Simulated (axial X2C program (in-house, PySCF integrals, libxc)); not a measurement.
**Run report: AgSe⁻, relativistic diatomic calculation**

System: AgSe⁻. The reference is closed-shell AgSe⁻; the roots are vertical excitation energies. The distance is the PBE0 minimum at charge −1.
Method: EOM-EE-CCSD, two-component X2C with atomic mean-field Coulomb and Gaunt terms, Ag dyall-acv3z, Se dyall-acv3z (cores contracted) (axial X2C program (in-house, PySCF integrals, libxc)).

Input:
```
{"zs": [47, 34], "q": -1, "bas": ["dyall-acv3z", "dyall-acv3z"], "r0": 2.46, "eom": "ee", "thr": -2.0, "nmax": 88}
```

The line is the task of a batch: nuclear charges, charge, bases, a first guess of the distance and further settings. This report covers the levels named above. The log is that of the reference distance 2.377 Å.

The run was one of a batch that the task file lists, launched with:
```bash
python <driver script> task.json out
```

The program's output:
```
two-component X2C + atomic mean field  HF
basis functions 277  fitting functions 1353  grid points 5799
iter        total energy     max residual
   1      -7738.005553947     4.89e-01
   2      -7738.043204781     7.85e-03
   3      -7738.044726757     1.97e-02
   4      -7738.045204041     5.91e-03
   5      -7738.045327288     1.31e-03
   6      -7738.045383667     2.26e-03
   7      -7738.045387819     4.28e-04
   8      -7738.045388863     1.41e-04
   9      -7738.045389001     7.84e-05
  10      -7738.045389058     1.90e-05
  11      -7738.045389090     2.90e-05
  12      -7738.045389095     1.65e-05
  13      -7738.045389097     1.88e-06
converged
one-electron -11431.00207560  Coulomb 3576.07641748  exact exchange -235.15097052  xc functional 0.00000000  nuclear repulsion 355.75312707  atomic mean-field constant -3.72188753
correlated 18  virtual 342  natural virtual 84  E(MP2) -0.616743278  MP2 remainder -0.135353564
iter   CCSD correlation   residual
   1     -0.443483637   1.94e-01
   2     -0.454787928   1.04e-01
   3     -0.459000682   4.02e-02
   4     -0.459152049   2.12e-02
   5     -0.459053921   9.97e-03
   6     -0.459154284   5.87e-03
   7     -0.459207910   3.12e-03
   8     -0.459171197   1.77e-03
   9     -0.459212069   1.03e-03
  10     -0.459215229   5.94e-04
  11     -0.459217497   3.90e-04
  12     -0.459219493   3.01e-04
  13     -0.459219695   2.22e-04
  14     -0.459219578   1.52e-04
  15     -0.459219090   1.02e-04
  16     -0.459218630   5.39e-05
  17     -0.459218479   3.08e-05
  18     -0.459218560   1.72e-05
  19     -0.459218529   1.06e-05
  20     -0.459218583   6.93e-06
  21     -0.459218638   4.28e-06
  22     -0.459218664   2.76e-06
  23     -0.459218685   1.91e-06
  24     -0.459218700   1.40e-06
(T) -0.013042867812566458  T1 0.0460  D1 0.1236  max T2 0.056
EOM-EE-CCSD roots
2*Omega      energy/Eh   energy/eV  one-particle weight
    0       0.03690513      1.0042      0.923
    0       0.03746881      1.0196      0.921
    0       0.06386083      1.7377      0.951
    0       0.07460634      2.0301      0.924
    0       0.07544158      2.0529      0.921
    2       0.03197070      0.8700      0.921
    2       0.04212067      1.1462      0.912
    2       0.06399037      1.7413      0.950
    2       0.07450279      2.0273      0.923
    4       0.02980852      0.8111      0.923
    4       0.07450931      2.0275      0.922
    4       0.07466630      2.0318      0.922
    6       0.07440400      2.0246      0.923
```

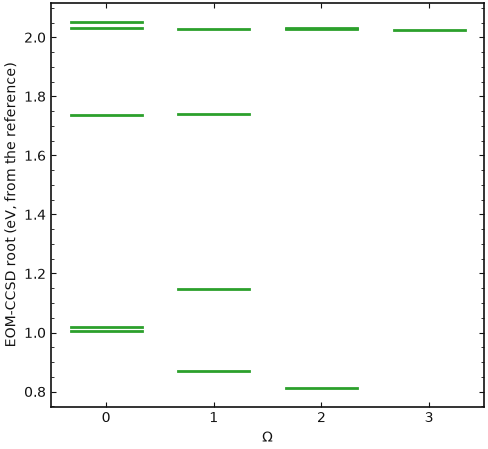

Figure 1. EOM-CCSD roots by Ω at 2.38 Å. The lowest has Ω = 2 and lies at 0.811 eV, with one-particle weight 0.92.

Results in brief:

```
                                                                                                           quantity                                                                 value
                                                                                                            outcome                                                             converged
                                                                                   HF energy of the reference AgSe⁻                                                   −7738.04539 hartree
                                                                                  MP2 energy of the reference AgSe⁻                                                   −7738.66213 hartree
CCSD energy of the reference AgSe⁻ (with the MP2 share of the virtual spinors left out of the coupled-cluster step)                                                   −7738.63996 hartree
                                                                              CCSD(T) energy of the reference AgSe⁻                                                   −7738.65300 hartree
                                           T1 diagnostic (spinor form; for a closed shell √2 times the usual value)                                                                 0.046
                                                                                                           hardware  1 thread of Arm Neoverse V1, 24 GiB of memory available, shared host
                                                                                                          wall time                                                                  97 s
                                                                                                        peak memory                                                               1.1 GiB
```
